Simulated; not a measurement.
# ZrS₂ and ZrSe₂: how the bands change down the column

ZrS₂ and ZrSe₂ in single layers of one structure, both from a PBEsol calculation by the program. They differ in one element alone, S and Se, which stand in one column of the periodic table. Each panel has its zero at its own valence-band top.

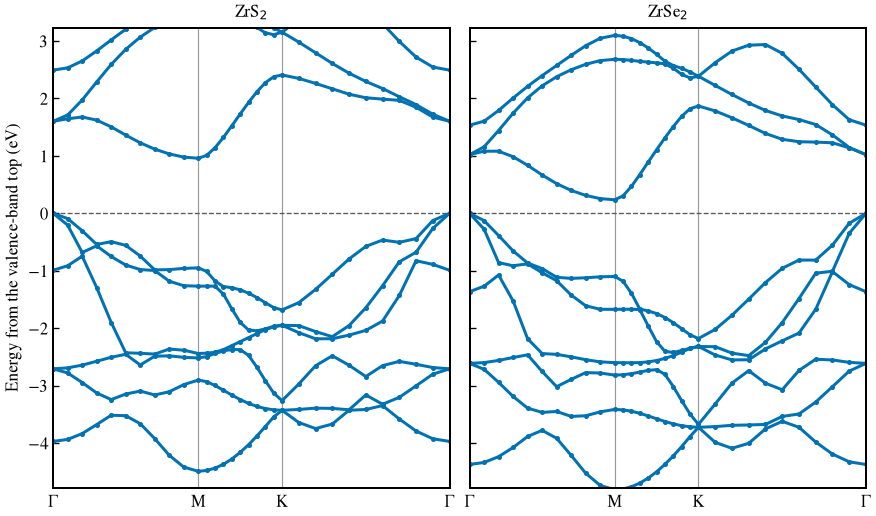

```
compound  a (Å)  gap on the path (eV)      kind  valence top  conduction bottom
    ZrS₂   3.61                  0.96  indirect            Γ                  M
   ZrSe₂   3.71                  0.24  indirect            Γ                  M
```

From ZrS₂ to ZrSe₂ the gap falls, from 0.96 to 0.24 eV. Both gaps are indirect on this path. Spin–orbit coupling is left out, which matters most for the heaviest of them.

Wall times of the underlying runs (SCF and bands, PBEsol, 3 atoms, k-mesh 6×6×1, cutoff 420 eV), on shared hosts:

| formula | hardware | wall time |
| --- | --- | --- |
| ZrS2 | 8 threads of Arm Neoverse V2 | 1.5 s |
| ZrSe2 | 4 threads of Arm Neoverse V1 | 3 s |
